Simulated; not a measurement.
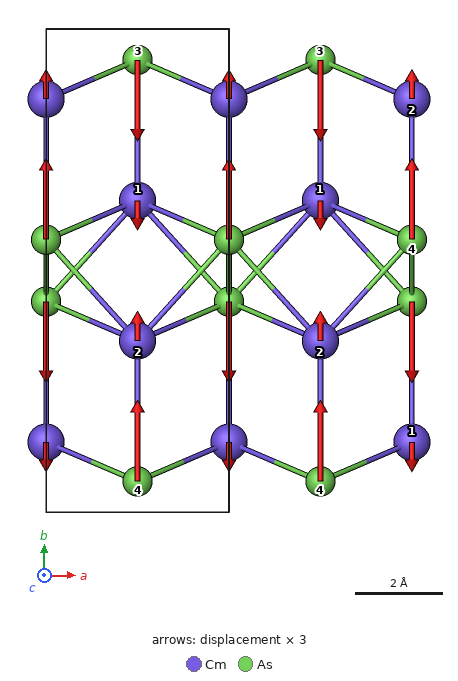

A relaxation of solid CmAs (built on the CrB type) (coarse preliminary run). The starting structure is drawn; red arrows show the displacements (the part carried along by the change of the cell is left out), magnified 3 times.

Style: ball-and-stick. Shown: the conventional cell (2 times the calculation's cell), repeated 2 × 1 × 1 with one cell outlined, along the c axis. Lengths and directions refer to the drawn axes.

All numbers below come from DFT LDA, scalar-relativistic, plane waves, PAW. Set-up: plane-wave cutoff 420 eV; k-point mesh 6 × 6 × 4; occupations gaussian; smearing width 0.05 eV; collinear spin; cell relaxed at fixed volume; force threshold 0.04 eV/Å; at most 40 steps.

> Atoms of which element are displaced furthest, and by how much?

Arsenic: up to 0.63 Å, against 0.23 Å for curium.

> What happened in the run?

The largest moves relative to the cell, 0.63 Å, are those of As3 and As4. As3 goes along −b. By element the largest moves are As 0.63 Å, Cm 0.23 Å. The drawn cell changes at constant volume: a 4.231 → 3.922 Å (−7.3 %), b 11.180 → 11.398 Å (+2.0 %), c 4.169 → 4.411 Å (+5.8 %). Some distances before and after: As3–As4 2.528 → 3.504 Å, Cm1–As3 3.251 → 2.917 Å, Cm1–As3 (another image) 3.154 → 3.404 Å, Cm1–As4 3.106 → 2.952 Å. The space group stays Cmcm (No. 63). Over 5 accepted moves (7 points after the start) the energy falls by 1.777 eV per cell of the calculation. Largest force component: 2.1 eV/Å at the start, 0.0093 eV/Å at the end. The pressure goes from −6.54 to −5.36 GPa. The line search rejected the trial step at point 5 of the run. The SCF was repeated once at an unchanged geometry on a basis and grid sized afresh for the cell, which shifted the energy by 0.5 meV per cell of the calculation at most. The run may lie on a higher electronic state than the lowest, so the end point isn't shown to be the ground-state structure. The run took about 6 core-minutes on a shared host.

Limits of the set-up: the k-point mesh is coarse for a cell with partly filled bands.
